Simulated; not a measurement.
# GdRe: what a guessed cell relaxes into

Where does this trial cell of GdRe go when cell and atoms are let free?

Computed with an electronic-structure code (DFT PBE, scalar-relativistic, plane waves, PAW, unless a step's input says otherwise).

## (1) The structure to begin with

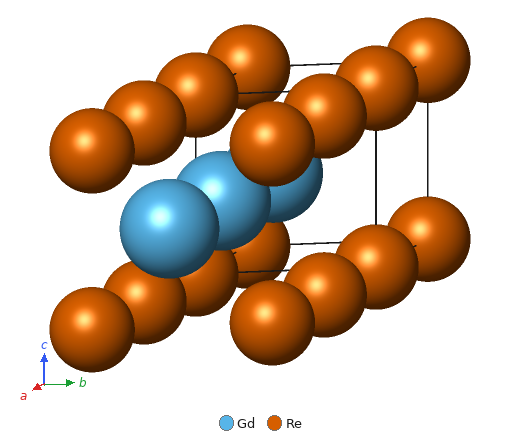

The starting structure, seen slightly off an axis (gadolinium blue, rhenium orange). 3×1×1 cells are drawn. Atoms on the faces are drawn again on the opposite ones.

As a file:

```xyz
2
Lattice="3.4908 0.0000 0.0000 -1.7454 3.0231 0.0000 0.0000 0.0000 3.4069" Properties=species:S:1:pos:R:3 pbc="T T T"
Gd    1.7454    1.0077    1.7034
Re    0.0000    0.0000    0.0000
```

Recipe of the guess: species swapped into a database cell of WC (P-6m2, No. 187), with Re on the W sites and Gd on the C sites. The dimensions are guesses.

## (2) A first look at the guess

The input, input.yaml:

```yaml
crystal:
  lattice:
    - [3.49081832, 0.0, 0.0]
    - [-1.74540916, 3.02313735, 0.0]
    - [0.0, 0.0, 3.40686579]
  atoms:
    - { symbol: Gd, position: [0.66666667, 0.33333333, 0.5], spin: 7.0 }
    - { symbol: Re, position: [0.0, 0.0, 0.0] }
basis:
  ecutwfc: 420
kpoints:
  mp_grid: { grid: [6, 6, 6] }
hamiltonian:
  xc: pbe
scf:
  occupations: { method: gaussian, width: 0.1 }
  lower_state_search: "off"
output:
  forces: true
  stress: true
  eigenvalues: true
  populations: true
magnetization:
  spin_polarized: true
```

On the command line:

```console
> dft run input.yaml --threads 1 --pin off --max-ram 2560MiB --backend cpu --events-out ev --progress --plain --runs-dir out
```

The log of the run (excerpt; [...] marks lines left out):

```text
[...]
SCF converged after 15 iterations
an eigenvalue changed by more than its tolerance at an iteration that met the thresholds in force, so the SCF went on 1 time: the last check found none over its tolerance
Magnetization: 6.1145 μB (19.5573 up, 13.4427 down)
Absolute magnetization: 7.5871 μB (∫|ρ↑−ρ↓|, with the PAW one-centre terms)
Spin contamination: 0.6447 ħ² per cell (⟨S²⟩ above its minimum at these occupations)
Per-site moments (μB) at R_I (Å): [(6.709896687752848, 1.0885328020281775), (-0.6392021747543234, 1.0885328020281775)]
Free energy (F): -20196.981773 eV
[...]
E sigma→0 (E₀):  -20196.977942 eV
Entropy (-TS):   -0.007662 eV (-3.831 meV/atom)
Fermi energy:    20.795847 eV
[...]
--- Forces (eV/Å), atoms counted from 1 ---
  atom   1  Gd    -0.00000000    -0.00000000     0.00000000
  atom   2  Re     0.00000000     0.00000000    -0.00000000
[...]
--- Stress (GPa, compression-positive) ---
       28.626519       0.000000      -0.000000
        0.000000      28.626519       0.000000
       -0.000000       0.000000      54.257437
  P = ⅓ Tr σ = 37.1702 GPa (371.702 kbar)
--- Band table (eV; the first three rows and the last of 56) ---
  k-point 0 ↑: bands = ["-58.1102", "-22.5750", "-20.0851", "-20.0851", "-20.0772", "0.0623", "0.0932", "0.0932", "14.5865", "15.9310", "17.5414", "17.5414", "17.6305", "17.6305", "17.9607", "17.9915", "18.0786", "20.2404", "20.2404", "20.6881", "20.6881", "23.4705", "23.4705", "24.7277"]
[...]
--- Löwdin populations: 2 sites ---
  site symbol       q [e]    m [muB]
     0     Gd     18.3919     6.9406
     1     Re     14.5507    -0.8177
  spilling = 0.001737 (of n_electrons = 33.000000)
```

It took 5.4 s on 1 thread of Intel Xeon Platinum 8488C (Sapphire Rapids), shared host; peak memory 0.4 GiB.

By site:

```
atom  moment in the atom's sphere (μB)  Löwdin electrons
 Gd1                              6.71             18.39
 Re2                             -0.64             14.55
```

Read-out: pressure 37.2 GPa, largest force 0.00 eV/Å, gap on this mesh none (metal). A guess like this is first relaxed loosely on the coarse mesh.

## (3) Coarse relaxation

Edit input.yaml of step 2 so:

```diff
@@ -24 +24,6 @@
   spin_polarized: true
+relax:
+  adjacent_minimum: "off"
+  f_tol: 0.04
+  max_steps: 70
+  cell: { stress_tol: 0.4 }
```

On the command line:

```console
> dft run input.yaml --threads 1 --pin off --max-ram 2560MiB --backend cpu --events-out ev --progress --plain --runs-dir out
```

The log of the run:

```text
Warning: RAYON_NUM_THREADS=1 ignored (pool sized by the plan → 1); use --threads N
Gd: projections on atomic orbitals take those of the free atom [Kr 4d10] 4f7 5s2 5p6 5d1 6s2, of charge +0.00 (hamiltonian.pseudopotentials.projection_atoms); the dataset's partial waves leave at most 2.5e-4 of an orbital's norm unspanned inside its sphere
Engine: dft, x86_64-unknown-linux-gnu
Pseudopotentials: kind: paw
Pseudopotential: Gd, paw, valence charge 18, recommended cutoff 420 eV (normal), Gd.paw
Pseudopotential: Re, paw, valence charge 15, recommended cutoff 420 eV (normal), Re.paw
Functional definition: PBE
  parameter kappa = 0.804
  parameter beta = 0.06672455060314922
  exchange = pbe_x(kappa = kappa, mu = beta*pi^2/3)
  correlation = pbe_c(beta = beta)
Crystal: 2 atoms, lattice volume = 35.953 Å³
Basis set: ecut = 420 eV, 677 PW (Γ), exchange–correlation on 48×48×48 points (8 copies of the dense FFT grid, shifted against one another)
Bands: 24, of which v1, the nominal top of the filled ones, is band 17 counted from 1 (16 counted from 0)
Symmetry: 12 space group operations
Space group: P-6m2 (ITA 187), of the structure as read, at distance tolerance 3.3e-5 Å
Magnetic group: BNS 187.209 (UNI 1439), of the structure as read, at distance tolerance 3.3e-5 Å
k-points: 28 of 216 (time reversal used)
Non-local potential: Gd, projectors of the file, l = 0: 3, l = 1: 2, l = 2: 2, l = 3: 3
Non-local potential: Re, projectors of the file, l = 0: 3, l = 1: 2, l = 2: 2, l = 3: 1
PAW form: soft (Blöchl's): semilocal exchange-correlation on the pseudo side does not see the compensation charge
PAW one-centre angular grid: Gd, 590 points (default); XC on 64 Gauss nodes
PAW one-centre angular grid: Re, 590 points (default); XC on 64 Gauss nodes
Initial density: superposition of atomic densities (chi_scale 0.1, normalization cell)
Starting moments: Σ|m| = 7 μB on 1 of 2 sites
Initial wavefunctions: pseudopotential atomic-orbital guess
Functional: x = pbe(κ = 0.804, μ = 0.2195149727645171), c = pbe(β = 0.06672455060314922)
SCF iter   1: F=—  HF=-20195.722902 eV  |F-HF|=—  |Δ(HF+E_count)|=         —  Δρ=2.78e-1 (↑1.01e-1 ↓2.78e-1)  dr2=1.54e1  dr2_m=1.08e1  M=6.041 μB ∫|m|=6.723 μB  β_m=0.49  ethr=3.10e-3  ⟨swp⟩=5.4  Hψ=5127  notcnv=0
Mixer restart at iter 1: flushing history
preconditioner: auto → none  [metal: Δε(μ)=0.017 eV  Ē_g=9.326 eV  σ=0.100 eV  W_gap=0.10  n_scr=8 (ndim 8)  ℏωp=29.7 eV  f_vac=0.000  D(μ)=2.89/eV (n_scr^D=28)  sad-step TF]
SCF iter   2: F=—  HF=-20194.541330 eV  |F-HF|=—  |Δ(HF+E_count)|=    1.18e0  Δρ=1.52e-1 (↑1.39e-1 ↓1.52e-1)  dr2=4.76e-1  dr2_m=6.87e0  M=6.477 μB ∫|m|=7.170 μB  β_m=0.77  ethr=3.10e-3  ⟨swp⟩=3.0  Hψ=3232  notcnv=0  defer=60
Mixer restart at iter 2: flushing history
SCF iter   3: F=—  HF=-20193.449371 eV  |F-HF|=—  |Δ(HF+E_count)|=    1.09e0  Δρ=5.87e-2 (↑3.22e-2 ↓5.87e-2)  dr2=3.88e-1  dr2_m=6.31e-1  M=6.288 μB ∫|m|=7.284 μB  β_m=0.45  ethr=1.44e-3  ⟨swp⟩=2.6  Hψ=2879  notcnv=0  defer=64
Mixer restart at iter 3: flushing history
SCF iter   4: F=—  HF=-20193.901139 eV  |F-HF|=—  |Δ(HF+E_count)|=   4.52e-1  Δρ=3.31e-2 (↑2.36e-2 ↓3.31e-2)  dr2=1.32e-1  dr2_m=2.31e-1  M=6.237 μB ∫|m|=7.305 μB  β_m=0.09  ethr=1.18e-3  ⟨swp⟩=2.0  Hψ=1631  notcnv=0  defer=64
Mixer restart at iter 4: flushing history
spin-set hold released at iteration 4 (site moments contracting): the magnetisation degrees of freedom join the quasi-Newton model from the next iteration; the mixer history was flushed
SCF iter   5: F=—  HF=-20194.438666 eV  |F-HF|=—  |Δ(HF+E_count)|=   5.38e-1  Δρ=3.17e-2 (↑2.12e-2 ↓3.17e-2)  dr2=1.12e-1  dr2_m=2.04e-1  M=6.232 μB ∫|m|=7.330 μB  β_m=0.30  ethr=4.01e-4  ⟨swp⟩=1.5  Hψ=2011  notcnv=0  defer=64
SCF iter   6: F=—  HF=-20197.119881 eV  |F-HF|=—  |Δ(HF+E_count)|=    2.68e0  Δρ=2.25e-2 (↑2.10e-2 ↓2.25e-2)  dr2=9.11e-1  dr2_m=1.71e-3  M=6.115 μB ∫|m|=7.402 μB  β_m=0.22  ethr=3.38e-4  ⟨swp⟩=3.0  Hψ=2815  notcnv=0  defer=64
SCF iter   7: F=—  HF=-20196.983348 eV  |F-HF|=—  |Δ(HF+E_count)|=   1.37e-1  Δρ=7.45e-3 (↑3.49e-3 ↓7.45e-3)  dr2=2.04e-2  dr2_m=8.07e-3  M=6.150 μB ∫|m|=7.535 μB  β_m=0.20  ethr=3.38e-4  ⟨swp⟩=2.8  Hψ=3031  notcnv=0  defer=58
SCF iter   8: F=—  HF=-20196.980900 eV  |F-HF|=—  |Δ(HF+E_count)|=   2.45e-3  Δρ=4.22e-3 (↑3.88e-3 ↓4.22e-3)  dr2=3.20e-3  dr2_m=4.70e-3  M=6.141 μB ∫|m|=7.539 μB  β_m=0.49  ethr=6.17e-5  ⟨swp⟩=1.7  Hψ=1574  notcnv=0  defer=58
SCF iter   9: F=—  HF=-20196.981554 eV  |F-HF|=—  |Δ(HF+E_count)|=   6.53e-4  Δρ=1.46e-3 (↑1.40e-3 ↓1.46e-3)  dr2=8.17e-4  dr2_m=4.68e-4  M=6.125 μB ∫|m|=7.565 μB  β_m=0.47  ethr=9.69e-6  ⟨swp⟩=2.5  Hψ=2137  notcnv=0  defer=58
SCF iter  10: F=—  HF=-20196.981683 eV  |F-HF|=—  |Δ(HF+E_count)|=   1.30e-4  Δρ=5.08e-4 (↑5.08e-4 ↓4.21e-4)  dr2=3.73e-5  dr2_m=6.51e-5  M=6.118 μB ∫|m|=7.577 μB  β_m=0.57  ethr=2.47e-6  ⟨swp⟩=2.0  Hψ=1993  notcnv=0  defer=58
SCF iter  11: F=—  HF=-20196.981746 eV  |F-HF|=—  |Δ(HF+E_count)|=   6.24e-5  Δρ=2.84e-4 (↑2.28e-4 ↓2.84e-4)  dr2=5.30e-6  dr2_m=2.09e-5  M=6.117 μB ∫|m|=7.581 μB  β_m=0.74  ethr=1.13e-7  ⟨swp⟩=2.3  Hψ=2166  notcnv=0  defer=58
SCF iter  12: F=—  HF=-20196.981772 eV  |F-HF|=—  |Δ(HF+E_count)|=   2.63e-5  Δρ=7.19e-5 (↑5.13e-5 ↓7.19e-5)  dr2=1.70e-6  dr2_m=9.48e-7  M=6.115 μB ∫|m|=7.586 μB  β_m=0.72  ethr=1.61e-8  ⟨swp⟩=2.3  Hψ=2256  notcnv=0  defer=58
SCF iter  13: F=—  HF=-20196.981773 eV  |F-HF|=—  |Δ(HF+E_count)|=   8.88e-7  Δρ=1.66e-5 (↑1.66e-5 ↓1.30e-5)  dr2=1.09e-7  dr2_m=4.66e-8  M=6.115 μB ∫|m|=7.587 μB  β_m=0.81  ethr=5.16e-9  ⟨swp⟩=2.2  Hψ=2021  notcnv=0  defer=58
iter 14 did not close the SCF: its close was put off until two iterations running show no level that it waits for move by more than its bar (scf_convergence_deferred on its scf_iter line)
SCF iter  14: F=-20196.981773 eV  HF=-20196.981773 eV  |F-HF|=1.58e-9  |Δ(HF+E_count)|=   9.89e-8  Δρ=7.23e-6 (↑4.74e-6 ↓7.23e-6)  dr2=1.30e-8  dr2_m=8.86e-9  M=6.115 μB ∫|m|=7.587 μB  β_m=0.83  ethr=3.03e-10  ⟨swp⟩=8.3  Hψ=5737  notcnv=0
iter 15 did not close the SCF: its close was put off until two iterations running show no level that it waits for move by more than its bar (scf_convergence_deferred on its scf_iter line)
SCF iter  15: F=-20196.981773 eV  HF=-20196.981773 eV  |F-HF|=3.93e-10  |Δ(HF+E_count)|=   1.53e-8  Δρ=1.23e-6 (↑1.23e-6 ↓1.06e-6)  dr2=3.22e-10  dr2_m=3.52e-10  M=6.115 μB ∫|m|=7.587 μB  β_m=0.86  ethr=3.93e-11  ⟨swp⟩=2.1  Hψ=4221  notcnv=0
SCF iter  16: F=-20196.981773 eV  HF=-20196.981773 eV  |F-HF|=2.55e-9  |Δ(HF+E_count)|=   1.23e-9  Δρ=1.25e-6 (↑9.86e-7 ↓1.25e-6)  dr2=2.32e-9  dr2_m=4.59e-11  M=6.115 μB ∫|m|=7.587 μB  ethr=1.00e-12  ⟨swp⟩=1.2  Hψ=3770  notcnv=0
SCF 1 converged in 16 iterations: F = -20196.981773 eV  dr2 = 2.32e-9
relax step   1: F+E_penalty+E_count = -20196.98177303 eV  Δ(F+E_penalty+E_count) = +0.000e0 eV  max|allowed force component| = 8.095e-17 eV/Å  Δτ_max = 0.0000 Å  P = +37.170 GPa  Ω = 35.953 Å³  (16 SCF iters, dr2 threshold 1.00e-7 eV, accepted)
[... from here on, the SCF cycles and remarks between the steps are left out ...]
relax step   2: F+E_penalty+E_count = -20197.67771429 eV  Δ(F+E_penalty+E_count) = -6.959e-1 eV  max|allowed force component| = 1.619e-16 eV/Å  Δτ_max = 0.0000 Å  P = +18.515 GPa  Ω = 39.584 Å³  energy of the carried Pulay correction = -2.034e-3 eV  (9 SCF iters, dr2 threshold 2.00e-7 eV, accepted)
relax step   3: F+E_penalty+E_count = -20198.00088519 eV  Δ(F+E_penalty+E_count) = -3.232e-1 eV  max|allowed force component| = 4.163e-17 eV/Å  Δτ_max = 0.0000 Å  P = +9.000 GPa  Ω = 42.001 Å³  energy of the carried Pulay correction = -3.277e-3 eV  (12 SCF iters, dr2 threshold 2.00e-7 eV, accepted)
relax step   4: F+E_penalty+E_count = -20198.20316391 eV  Δ(F+E_penalty+E_count) = -2.023e-1 eV  max|allowed force component| = 1.064e-16 eV/Å  Δτ_max = 0.0000 Å  P = +3.030 GPa  Ω = 43.383 Å³  energy of the carried Pulay correction = -3.945e-3 eV  (9 SCF iters, dr2 threshold 2.00e-7 eV, accepted)
relax step   5: F+E_penalty+E_count = -20198.35622906 eV  Δ(F+E_penalty+E_count) = -1.531e-1 eV  max|allowed force component| = 4.163e-17 eV/Å  Δτ_max = 0.0000 Å  P = -0.181 GPa  Ω = 43.547 Å³  energy of the carried Pulay correction = -4.006e-3 eV  (8 SCF iters, dr2 threshold 2.00e-7 eV, accepted)
relax step   6: F+E_penalty+E_count = -20198.46975309 eV  Δ(F+E_penalty+E_count) = -1.135e-1 eV  max|allowed force component| = 9.252e-18 eV/Å  Δτ_max = 0.0000 Å  P = -1.853 GPa  Ω = 42.622 Å³  energy of the carried Pulay correction = -3.533e-3 eV  (8 SCF iters, dr2 threshold 2.00e-7 eV, accepted)
relax step   7: F+E_penalty+E_count = -20198.48937210 eV  Δ(F+E_penalty+E_count) = -1.962e-2 eV  max|allowed force component| = 4.279e-17 eV/Å  Δτ_max = 0.0000 Å  P = +1.397 GPa  Ω = 41.061 Å³  energy of the carried Pulay correction = -2.738e-3 eV  (7 SCF iters, dr2 threshold 2.00e-7 eV, accepted)
relax step   8: F+E_penalty+E_count = -20198.49349386 eV  Δ(F+E_penalty+E_count) = -4.122e-3 eV  max|allowed force component| = 1.850e-17 eV/Å  Δτ_max = 0.0000 Å  P = -0.166 GPa  Ω = 41.256 Å³  energy of the carried Pulay correction = -2.834e-3 eV  (6 SCF iters, dr2 threshold 2.00e-7 eV, accepted)
relax step   9: F+E_penalty+E_count = -20198.60968742 eV  Δ(F+E_penalty+E_count) = -1.162e-1 eV  max|allowed force component| = 3.238e-17 eV/Å  Δτ_max = 0.0000 Å  P = +3.477 GPa  Ω = 41.256 Å³  stress off target by 9.67e0 GPa  SCF on the basis re-selected at this cell (its energy is not comparable with the rows above)  (8 SCF iters)
relax step  10: F+E_penalty+E_count = -20198.68512514 eV  Δ(F+E_penalty+E_count) = -7.544e-2 eV  max|allowed force component| = 1.700e-16 eV/Å  Δτ_max = 0.0000 Å  P = +2.440 GPa  Ω = 41.029 Å³  energy of the carried Pulay correction = +1.602e-4 eV  (8 SCF iters, dr2 threshold 2.00e-7 eV, accepted)
relax step  11: F+E_penalty+E_count = -20198.71630371 eV  Δ(F+E_penalty+E_count) = -3.118e-2 eV  max|allowed force component| = 1.237e-16 eV/Å  Δτ_max = 0.0000 Å  P = +0.533 GPa  Ω = 40.993 Å³  energy of the carried Pulay correction = +2.324e-4 eV  (9 SCF iters, dr2 threshold 2.00e-7 eV, accepted)
relax step  12: F+E_penalty+E_count = -20198.71655207 eV  Δ(F+E_penalty+E_count) = -2.484e-4 eV  max|allowed force component| = 7.401e-17 eV/Å  Δτ_max = 0.0000 Å  P = -0.054 GPa  Ω = 41.236 Å³  energy of the carried Pulay correction = +1.181e-4 eV  (7 SCF iters, dr2 threshold 2.00e-7 eV, accepted)
relax step  13: F+E_penalty+E_count = -20198.71724778 eV  Δ(F+E_penalty+E_count) = -6.957e-4 eV  max|allowed force component| = 7.401e-17 eV/Å  Δτ_max = 0.0000 Å  P = -0.011 GPa  Ω = 41.236 Å³  stress off target by 8.13e-2 GPa  SCF on the basis re-selected at this cell (its energy is not comparable with the rows above)  (7 SCF iters)
basis re-selected at this cell: Δ(F+E_penalty+E_count) = -6.957e-4 eV, ΔP = +0.043 GPa vs the last step (what re-selecting the basis moved, of the pressure what is left beyond the Pulay correction that the steps carried, after the strain that the cell walked since its last selection, with what the two solves' SCF thresholds leave and, on support functions, any second-order correction that the steps lacked; it is no measure of the basis error at this ecutwfc). The dense FFT grid was sized anew with the basis: this SCF ran on 24×24×32 points, the steps before it on 24×24×30, so part of this shift can come from that change (see relax.cell in the input reference). This SCF's stress stands 8.13e-2 GPa from its target on what of the cell is left free (relax.cell.stress_tol is 4.00e-1 GPa) and its largest allowed force component is 7.40e-17 eV/Å (relax.f_tol is 4.00e-2 eV/Å): within both
SCF converged after 7 iterations
Magnetization: 6.5589 μB (19.7795 up, 13.2205 down)
Absolute magnetization: 7.7545 μB (∫|ρ↑−ρ↓|, with the PAW one-centre terms)
Spin contamination: 0.4804 ħ² per cell (⟨S²⟩ above its minimum at these occupations)
Per-site moments (μB) at R_I (Å): [(6.974431243592147, 1.2231585546776733), (-0.5442427413282449, 1.2231585546776733)]
Free energy (F): -20198.717248 eV
Harris-Foulkes:  -20198.717248 eV  (|F-HF|=1.09e-10)
Internal energy: -20198.709591 eV  (E = F + TS)
E sigma→0 (E₀):  -20198.713419 eV
Entropy (-TS):   -0.007657 eV (-3.828 meV/atom)
Fermi energy:    18.120613 eV
--- Per-component energies (eV) ---
  E_band       = -59.510821
  E_kinetic    = 945.355950
  E_local      = -2663.498641  (includes V_loc(G=0)·N_el)
  E_nonlocal   = 341.714835
  E_hartree    = 1060.995883
  E_xc         = -636.711400
  E_vxc        = -556.615694  (∫ρ·V_xc dr)
  E_paw        = -15109.281030  (= ΣΔE_a)
  E_vpaw       = -248.458674  (= ΣTr[D̂ρ^β])
  E_aug_tail   = -0.000073  (compensation charges beyond the density's cutoff)
  E_ewald      = -4137.285116
  E_smearing   = -0.007657  (= −TS)
  E_closure    = 0.000000  (closes the sum)
  Σ components = -20198.717248   (vs F -20198.717248, Δ=0.00e0)
--- Forces (eV/Å), atoms counted from 1 ---
  atom   1  Gd     0.00000000     0.00000000    -0.00000000
  atom   2  Re    -0.00000000    -0.00000000     0.00000000
  max |Σ_I F_I| component: 7.40e-17 eV/Å
--- Stress (GPa, compression-positive) ---
       -0.056932      -0.000000       0.000000
       -0.000000      -0.056932       0.000000
        0.000000       0.000000       0.081276
  P = ⅓ Tr σ = -0.0109 GPa (-0.109 kbar)
--- Band table (eV; the first three rows and the last of 56) ---
  k-point 0 ↑: bands = ["-60.9856", "-26.0991", "-22.7908", "-22.7908", "-22.7313", "-3.5517", "-2.9173", "-2.9173", "11.5599", "14.0794", "14.4802", "14.4802", "14.4986", "14.6113", "14.6113", "14.6561", "14.6621", "17.7571", "17.7571", "18.8645", "18.8645", "19.7701", "20.3635", "20.3635"]
  k-point 1 ↑: bands = ["-60.9856", "-26.1042", "-22.7908", "-22.7908", "-22.7227", "-3.5886", "-2.9179", "-2.9179", "11.8937", "14.1176", "14.4406", "14.4893", "14.4893", "14.6203", "14.6203", "14.6621", "14.7607", "17.6039", "17.6039", "18.7418", "18.7418", "19.3608", "20.6965", "20.6965"]
  k-point 2 ↑: bands = ["-60.9856", "-26.1141", "-22.7906", "-22.7906", "-22.7053", "-3.6613", "-2.9191", "-2.9191", "12.7411", "14.1987", "14.3817", "14.5125", "14.5125", "14.6320", "14.6320", "14.6621", "14.8470", "17.4377", "17.4377", "18.3640", "18.3704", "18.3704", "20.0665", "21.5136"]
  k-point 27 ↓: bands = ["-61.2286", "-23.2292", "-23.2251", "-23.0998", "-22.8087", "-1.8751", "-1.8566", "-1.0540", "15.5746", "16.0469", "16.2408", "16.6954", "17.1565", "19.4152", "19.5690", "19.6527", "19.8084", "19.8396", "19.9589", "19.9764", "20.2403", "20.5258", "20.5905", "21.7521"]
--- Relaxed structure (11 steps of the walk, 11 accepted, 2 SCFs on fresh bases) ---
  F+E_penalty+E_count = -20198.71724778 eV   max|allowed force component| = 7.401e-17 eV/Å   (the final SCF, on the basis selected at the relaxed cell)
  cell:  # Å, volume = 41.2356 Å³
    - [3.2056775453450825, -1.5828492820592563e-17, -1.797895858865441e-17]
    - [-1.6028387726725413, 2.776198190610183, 8.9894792943272e-18]
    - [-1.7546573121581737e-17, -5.6989212693911224e-33, 4.633421948441155]
  atoms:
    - { symbol: Gd, position: [0.6666666666666666, 0.3333333333333333, 0.49999999999999994] }
    - { symbol: Re, position: [1.8503717008154228e-17, -1.8503717008154225e-17, -3.721613818121465e-34] }
--- Löwdin populations: 2 sites ---
  site symbol       q [e]    m [muB]
     0     Gd     18.1323     7.2103
     1     Re     14.7507    -0.6449
  spilling = 0.003543 (of n_electrons = 33.000000)
```

It took 55 s on 1 thread of Intel Xeon Platinum 8488C (Sapphire Rapids), shared host; peak memory 0.43 GiB.

The steps of the relaxation:

| step | E - E(step 1) (eV/cell) | largest force component (eV/Å) | pressure (GPa) | volume (Å³) |
| --- | --- | --- | --- | --- |
| 1 | 0.0000 | 0.0000 | 37.17 | 35.95 |
| 2 | -0.6959 | 0.0000 | 18.52 | 39.58 |
| 3 | -1.0191 | 0.0000 | 9.00 | 42.00 |
| 4 | -1.2214 | 0.0000 | 3.03 | 43.38 |
| 5 | -1.3745 | 0.0000 | -0.18 | 43.55 |
| 6 | -1.4880 | 0.0000 | -1.85 | 42.62 |
| 7 | -1.5076 | 0.0000 | 1.40 | 41.06 |
| 8 | -1.5117 | 0.0000 | -0.17 | 41.26 |
| 9 | -1.6279 | 0.0000 | 3.48 | 41.26 |
| 10 | -1.7034 | 0.0000 | 2.44 | 41.03 |
| 11 | -1.7345 | 0.0000 | 0.53 | 40.99 |
| 12 | -1.7348 | 0.0000 | -0.05 | 41.24 |
| 13 | -1.7355 | 0.0000 | -0.01 | 41.24 |

Step 1 is the start. Steps 9, 13 each repeat the geometry before them on a plane-wave basis chosen anew, so the energy can jump there without any move.

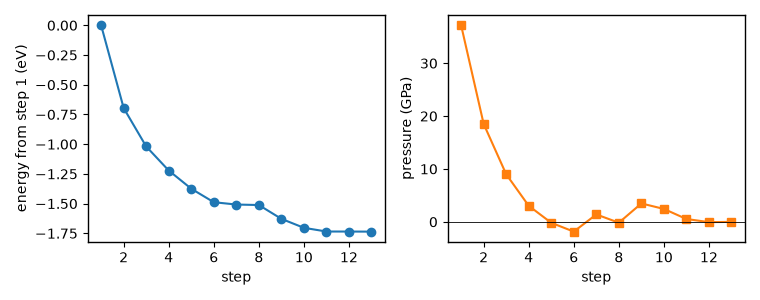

Energy and pressure along the relaxation.

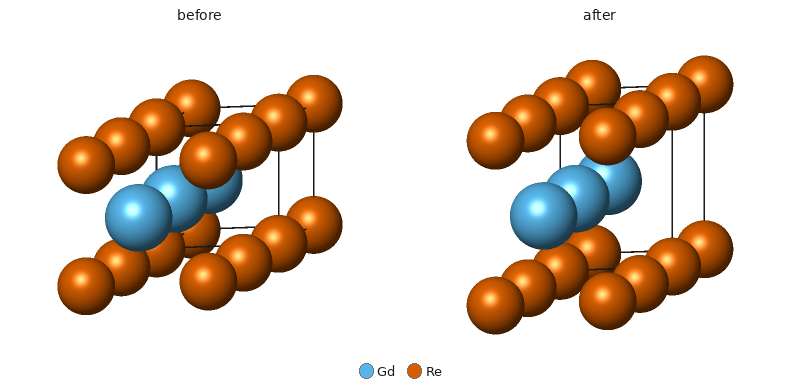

Before and after, at one scale.

|  | before | after | change |
| --- | --- | --- | --- |
| a (Å) | 3.491 | 3.206 | -8.2 % |
| b (Å) | 3.491 | 3.206 | -8.2 % |
| c (Å) | 3.407 | 4.633 | +36.0 % |
| volume (Å³/atom) | 17.98 | 20.62 | +14.7 % |
| shortest distance (Å) | 2.639 | 2.965 | +12.4 % |
| space group (0.01 Å) | P-6m2 | P-6m2 | same |

Forces and stress were held to the start's 12 operations: a distortion of lower symmetry was not tested.

By site:

```csv
atom,moment in the atom's sphere (μB),Löwdin electrons
Gd1,6.97,18.13
Re2,-0.54,14.75
```

[end of part 1 of 2]
